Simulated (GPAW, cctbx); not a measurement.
# Structure factors of MnTlCl₃ by PBE, LDA and r²SCAN

MnTlCl₃, cubic, space group Pm3̄m (No. 221); a = 5.059 Å. The same cell was run with PBE, LDA and r²SCAN in GPAW, and the bars show how far three structure factors of the conventional cell lie from those by PBE. The geometry is the one relaxed with PBE. The run is spin-polarised and started ferromagnetic. Core electrons are frozen as in free atoms, for r²SCAN as in those by PBE.

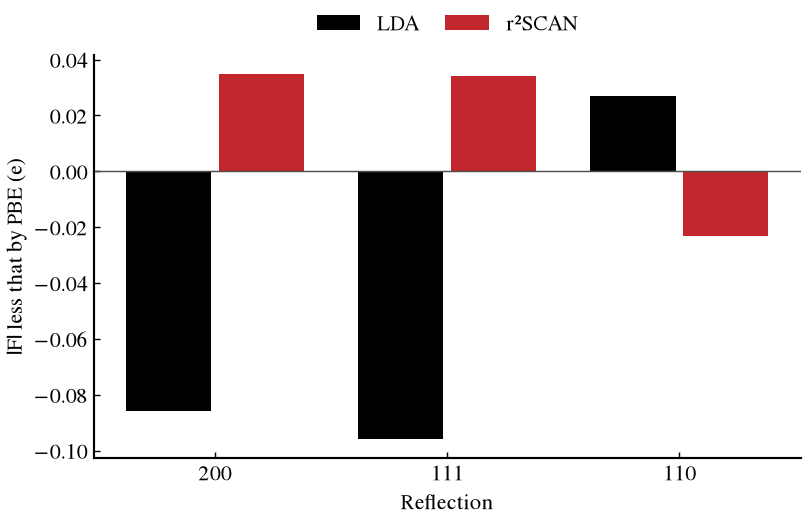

| functional | F(200) (e) | F(111) (e) | F(110) (e) |
| --- | --- | --- | --- |
| PBE | 124.598 | 90.251 | 80.678 |
| LDA | 124.512 | 90.155 | 80.705 |
| r²SCAN | 124.633 | 90.285 | 80.655 |

The largest difference is −0.096 e, by LDA on 111. For comparison, bonding itself changes |F| of 111 by 0.321 e with PBE, so the functional matters on that scale. The structure is taken as given: this run doesn't tell whether it is the form that the compound takes at room conditions.

Unless a measurement is named, the values are calculated.

What the underlying runs cost (MnTlCl3), on shared hosts:

| program | run | level | atoms | k-mesh | cutoff | hardware | runs | wall time |
| --- | --- | --- | --- | --- | --- | --- | --- | --- |
| GPAW | SCF and density | PBE, spin-polarised | 5 | 4×4×4 | 450 eV | 4 MPI ranks of Intel Xeon Platinum 8375C at 2.90GHz (Ice Lake) | 1 | 13 s |
| cctbx | structure factors | – | – | – | – | 1 thread of Intel Xeon Platinum 8375C at 2.90GHz (Ice Lake) | 3 | 0.23 to 0.27 s each |
| GPAW | SCF and density | LDA, spin-polarised | 5 | 4×4×4 | 450 eV | 4 MPI ranks of Intel Xeon Platinum 8375C at 2.90GHz (Ice Lake) | 1 | 12 s |
| GPAW | SCF and density | r2SCAN, spin-polarised | 5 | 4×4×4 | 450 eV | 4 MPI ranks of Intel Xeon Platinum 8375C at 2.90GHz (Ice Lake) | 1 | 41 s |

Each time is that of one step. Some steps read the files of earlier runs, which need not all be listed here.
